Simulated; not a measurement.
```yaml
crystal:
  lattice:
    - [6.34145, 0.00000, 0.00000]
    - [-3.17073, 5.49186, 0.00000]
    - [0.00000, 0.00000, 5.55331]
  atoms:
    - { symbol: Ga, position: [0.66667, 0.33333, 0.25000] }
    - { symbol: Ga, position: [0.33333, 0.66667, 0.75000] }
    - { symbol: Mo, position: [0.00000, 0.00000, 0.50000] }
    - { symbol: Mo, position: [0.00000, 0.00000, 0.00000] }
    - { symbol: As, position: [0.38805, 0.19403, 0.75000] }
    - { symbol: As, position: [0.61195, 0.80597, 0.25000] }
    - { symbol: As, position: [0.80597, 0.19403, 0.75000] }
    - { symbol: As, position: [0.19403, 0.80597, 0.25000] }
    - { symbol: As, position: [0.80597, 0.61195, 0.75000] }
    - { symbol: As, position: [0.19403, 0.38805, 0.25000] }
```

Space group P6₃/mmc; a cell that goes back to a database of computed crystals (as listed there, or changed since), not necessarily the ambient phase; started from the KVCl3-194 prototype, which need not be the ambient phase; computed without spin polarisation.

Level of theory: DFT, PBEsol, plane waves, PAW.

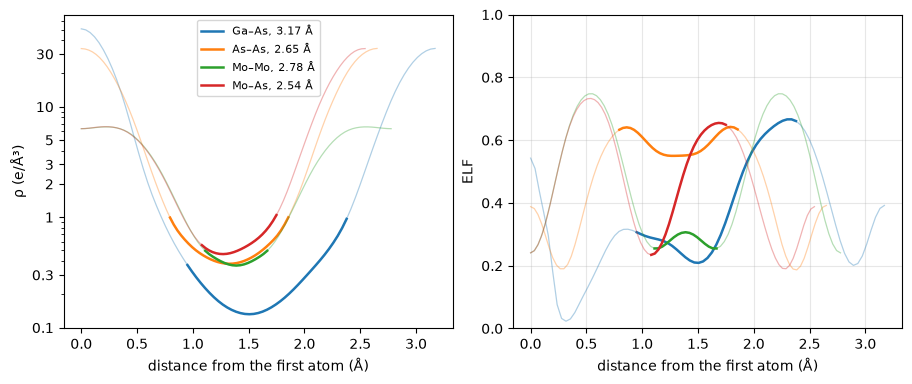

GaMoAs3. Valence charge density (pseudo) and electron localisation function along straight lines between neighbouring atoms. Thin, pale parts lie inside the atomic spheres.

Core electrons are frozen (PAW), and the valence fields are smoothed inside the atomic spheres.

**Compare the contacts.**

Ga–As (3.17 Å): ρ is about 0.14 e/Å³ halfway; the ELF is about 0.20 at the midpoint.
As–As (2.65 Å): the density is about 0.38 e/Å³ at the midpoint; the ELF peaks at about 0.65 between the atoms.
Mo–Mo (2.78 Å): the density is about 0.36 e/Å³ at the midpoint; the ELF is about 0.30 at the midpoint.
Mo–As (2.54 Å): the density is about 0.46 e/Å³ at the midpoint; the ELF is about 0.35 at the midpoint.

Time and hardware: the PBEsol relaxation behind this (10 atoms in its input) needed 63 s (wall time) on 4 threads of Arm Neoverse V2, with a peak memory of 1 GiB. The command was `dft run input.yaml --threads 4 --pin off --max-ram 4608MiB --backend cpu --events-out ev --progress --plain --runs-dir out`. The host was shared, so the time is rough. The program was a development build.
